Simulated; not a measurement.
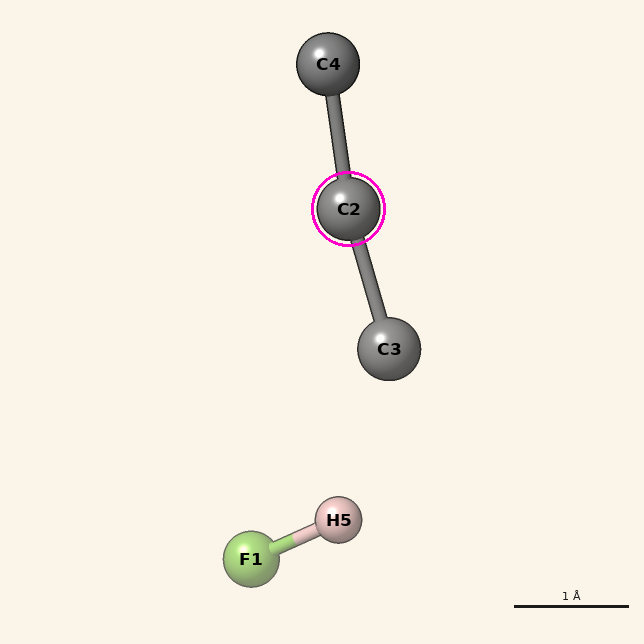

Orthographic view. Distant atoms are faded towards the background colour. The computed structure is the end point of a PBE-D4/def2-SVP optimisation. No frequency run is at hand to confirm it as a minimum.

Question: Which atoms are bonded to the circled atom?

Answer: The circled atom is C2; it is bonded to C3, C4.

Question: Which atom is farthest from the viewer?

Answer: F1, 0.9 Å behind the mean position.

Question: Which two atoms are farthest apart in space?

Answer: F1 and C4, 4.71 Å.

Run time: the run behind this (5 atoms in its input) took 15 s of wall time on 2 threads of Intel Xeon 6975P-C. The host was shared, so the time is rough. The program was a development build.
